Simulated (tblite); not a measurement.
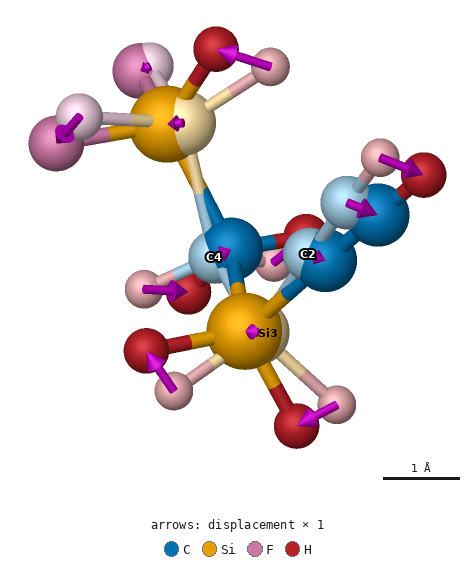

A relaxation of C$_{3}$H$_{6}$F$_{2}$Si$_{2}$. The starting structure is drawn faded, the final one solid; purple arrows show the displacements, at their true length. The two geometries are superimposed by the best rigid fit.

Style: ball-and-stick. Shown from a free direction.

Theory: GFN2-xTB geometry optimisation, gas phase (tblite). 

> What happened in the run?

An H atom moves most after the best rigid fit: 0.78 Å. By element the largest moves are H 0.78 Å, F 0.66 Å, C 0.45 Å, Si 0.23 Å. Some distances before and after: F–Si 1.696 → 1.602 Å, C–Si 1.856 → 1.910 Å, C–Si 1.798 → 1.851 Å, C–C 1.234 → 1.202 Å. Among the angles between lasting bonds that change: C–Si–H 112.4° → 119.3°, F–Si–H 113.6° → 107.7°, C–Si–C 112.4° → 107.2°. Among other motions, groups turn about C–Si by about 40°. Over 139 geometry steps the energy falls by 48.7 kJ/mol. The run took 3 s on 1 thread of Intel(R) Xeon(R) Processor @ 2.50GHz, with other jobs on the host.
